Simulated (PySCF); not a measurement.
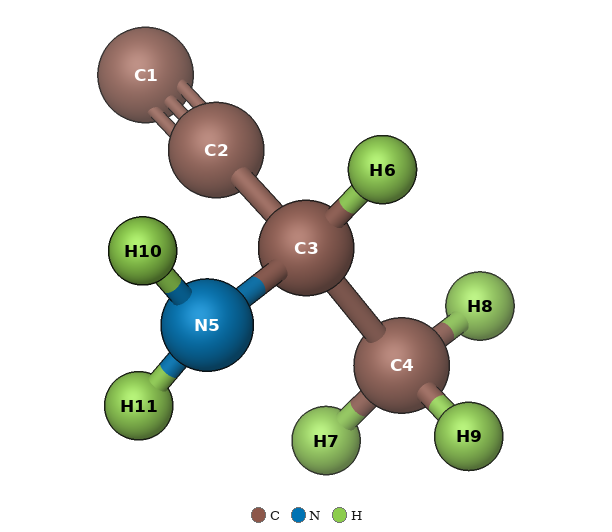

Charge 0, doublet. The computed structure is the end point of a GFN2-xTB optimisation. No frequency run is at hand to confirm it as a minimum. Method: UKS B3LYP, pcH-1 on C H N, non-relativistic (PySCF 2.14.0).

Give the isotropic hyperfine couplings (Fermi-contact term alone) of C1, C2, C3, C4, N5, H6, H7, H8, H9, H10, H11.

```json
{"atom": "C1", "isotope": "13C", "a_iso (MHz)": "783.2"}
{"atom": "C2", "isotope": "13C", "a_iso (MHz)": "79.5"}
{"atom": "C3", "isotope": "13C", "a_iso (MHz)": "0.0"}
{"atom": "C4", "isotope": "13C", "a_iso (MHz)": "−6.4"}
{"atom": "N5", "isotope": "14N", "a_iso (MHz)": "3.1"}
{"atom": "H6", "isotope": "1H", "a_iso (MHz)": "−3.2"}
{"atom": "H7", "isotope": "1H", "a_iso (MHz)": "0.7"}
{"atom": "H8", "isotope": "1H", "a_iso (MHz)": "0.1"}
{"atom": "H9", "isotope": "1H", "a_iso (MHz)": "−2.0"}
{"atom": "H10", "isotope": "1H", "a_iso (MHz)": "−2.7"}
{"atom": "H11", "isotope": "1H", "a_iso (MHz)": "−3.0"}
```

The PySCF run behind this (11 atoms in its input) needed 22 s on one thread of Arm Neoverse V2, with a peak memory of 0.67 GiB. The host was shared, so the time is rough.
